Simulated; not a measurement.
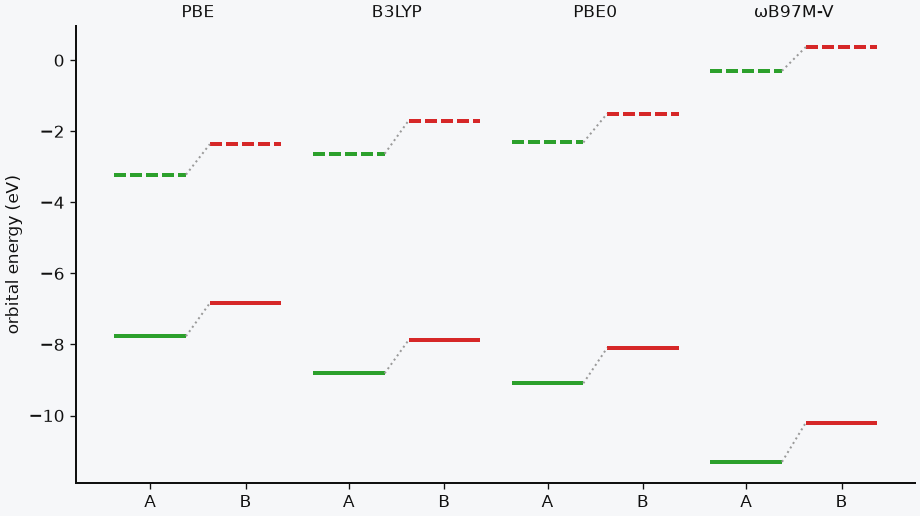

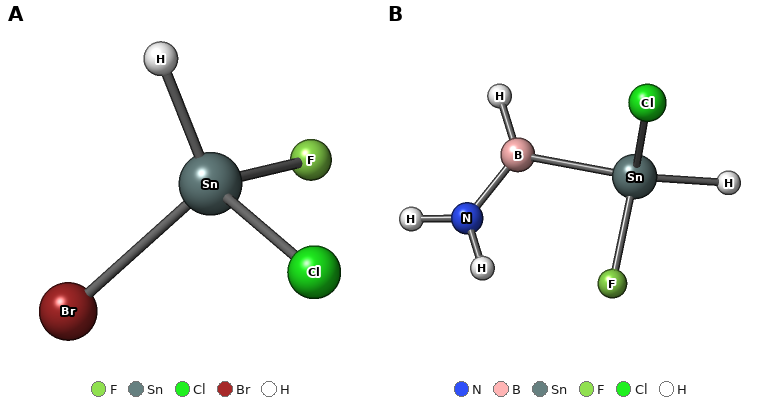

One change: A, SnHBrClF (SMILES [F][Sn@H]([Cl])[Br]), becomes B, BSnNH₄ClF (SMILES N[BH][Sn@H]([F])[Cl]). Br on Sn is replaced by BNH₃ (bound through B). HOMO (solid) and LUMO (dashed) computed in def2-TZVPP at PBE0-D4/def2-TZVP geometries, both minima by their frequencies, gas phase. Empty levels above zero depend strongly on the basis.

What does the change do to HOMO and LUMO?

Answer. PBE: the HOMO rises by 0.93 eV, the LUMO rises by 0.86 eV, and the separation goes from 4.55 to 4.47 eV. B3LYP: the HOMO rises by 0.93 eV, the LUMO rises by 0.93 eV, and the separation goes from 6.18 to 6.18 eV. PBE0: the HOMO rises by 1.00 eV, the LUMO rises by 0.81 eV, and the separation goes from 6.78 to 6.59 eV. ωB97M-V: the HOMO rises by 1.11 eV, the LUMO rises by 0.67 eV, and the separation goes from 11.01 to 10.57 eV.

Do the functionals agree on the effect?

Answer. They agree on the direction for both levels; the HOMO shift lies between 0.93 and 1.11 eV and the LUMO shift between 0.67 and 0.93 eV, while the separations themselves differ by up to 6.5 eV between functionals.

Note: core potentials past krypton; spin-orbit coupling is left out, and with Sn it can shift these values; one conformer of each flexible molecule.
